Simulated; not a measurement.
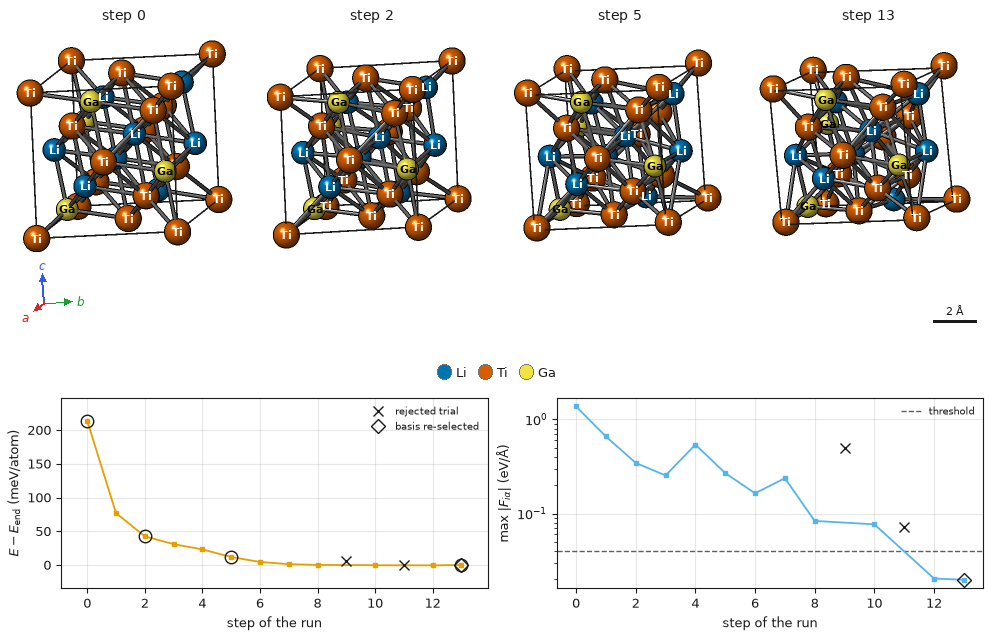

Frames of a relaxation of a crystal of Li₇Ti₉Ga₄ (a generated structure, set up in P1) (coarse preliminary run), marked on the history of the run. The picture is a ball-and-stick view of the cell of the calculation, seen slightly off an axis.

Case: elements placed on the bcc lattice with unlike neighbours.

Theory: DFT r2SCAN, scalar-relativistic, plane waves, PAW. (plane-wave cutoff 500 eV; k-point mesh 2 × 2 × 2; occupations gaussian; smearing width 0.1 eV; mesh shifted by (0.5, 0.5, 0.5); no spin polarisation; cell and atoms relaxed; force threshold 0.04 eV/Å; at most 50 steps)

> What happens along the run?

A Ti atom moves most relative to the cell: 0.74 Å along [−2 2 −1]. By element the largest moves are Ti 0.74 Å, Ga 0.73 Å, Li 0.50 Å. Cell: a 7.293 → 7.340 Å (+0.6 %), b 7.293 → 6.874 Å (−5.8 %), c 7.293 → 6.993 Å (−4.1 %), β 80.9° → 69.8°, γ 80.9° → 78.0°. Volume −13.9 %. Near-neighbour distances that change, for instance: Ti–Ti 3.290 → 4.683 Å, Li–Ti 4.727 → 3.475 Å, Li–Ti 3.323 → 4.289 Å, Ga–Li 3.377 → 2.614 Å. New near contacts form, among them: Ga–Ti (3.35 → 2.72 Å), Ga–Ti (3.37 → 2.72 Å), Li–Ti (3.35 → 2.78 Å). The space group stays P1 (No. 1). After 10 accepted moves (13 points after the start) the energy has fallen by 214 meV per atom. Largest force component: 1.4 eV/Å at the start, 0.02 eV/Å at the end. Pressure: −8.80 GPa at the start and 0.00 GPa at the end. The line search rejected the trial steps at points 9, 11 of the run, counted from 0. The SCF was repeated once at an unchanged geometry on a basis and grid sized afresh for the cell, which shifted the energy by 0.5 meV per atom at most. Energy changes below include the shifts from bases selected anew. From step 0 to 2: Ti atoms move most (0.36 Å), volume −14.8 %, energy −171 meV per atom. From step 2 to 5: Ga atoms move most (0.38 Å), volume −0.6 %, energy −30.7 meV per atom. From step 5 to 13: Ti and Ga atoms move most (0.34 Å), volume +1.6 %, energy −11.8 meV per atom.

Limits of the set-up: the k-point mesh may be coarse for a cell with partly filled bands.

Run time: the r2SCAN cell relaxation behind this (20 atoms in its input) took 7.3 min of wall time on 4 threads of Arm Neoverse V2, with a peak memory of 1.8 GiB. The command was `dft run input.yaml --threads 4 --pin off --max-ram 9216MiB --backend cpu --events-out ev --progress --plain --runs-dir out`. The host was shared with other jobs. The program was a development build.
